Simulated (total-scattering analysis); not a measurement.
# G(r) of disordered B₂O₃

120 atoms of disordered B₂O₃ at 1500 K were simulated by ab initio molecular dynamics, DFT, PBE, plane waves, PAW, Langevin thermostat, no spin, fixed volume, run in the unnamed code. The density is 1.55 g/cm³, the mean pressure −2.6 GPa. All curves are averages over 2.3 ps. That is long enough for bond lengths and angles, too short for slow changes of the network. It starts from the last frame of a classical run.

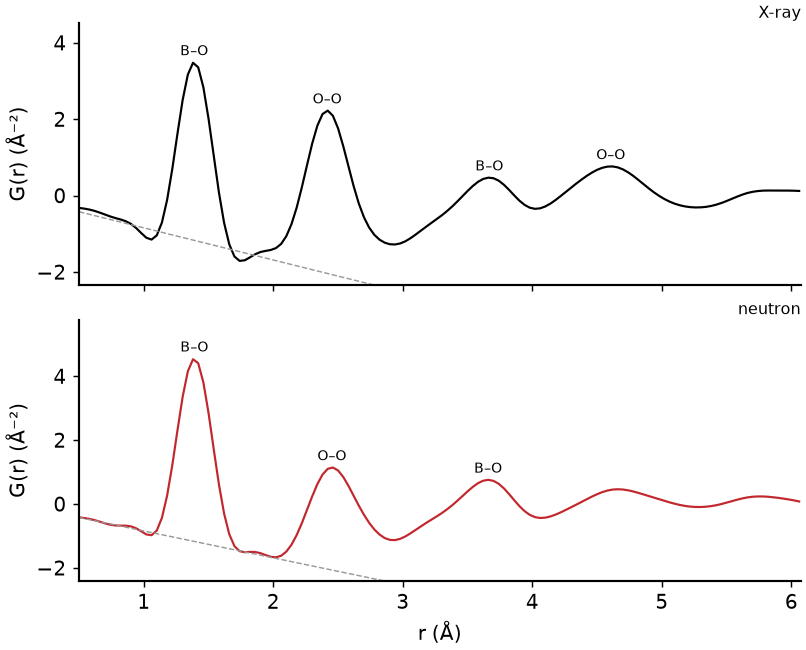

In the X-ray curve the peak at 1.39 Å comes mainly from B–O pairs, that at 2.42 Å from O–O pairs, that at 3.67 Å from B–O pairs and that at 4.61 Å from O–O pairs. In the neutron curve the peak at 1.39 Å comes mainly from B–O pairs, that at 2.45 Å from O–O pairs and that at 3.66 Å from B–O pairs. X-rays bring out O–O (50 % of their weight at Q = 0, 32 % for neutrons), neutrons B–B (19 % against 9 %). For neutrons the sample is taken to hold ¹¹B alone, not the natural mixture. At small r no two atoms meet, and G(r) follows −4πρ₀r (dashed) with ρ₀ = 0.0670 atoms per Å³. Measured curves are checked by that slope. The curves include the broadening of a measurement up to Q = 20 Å⁻¹ with a Lorch window.

Measured cost: 17 min on 1 × NVIDIA GB200 with 16 threads of Arm Neoverse V2, shared host (unnamed code, dynamics of 3000 steps, PBE, B2O3, 120 atoms, k-mesh 1×1×1, cutoff 420 eV).
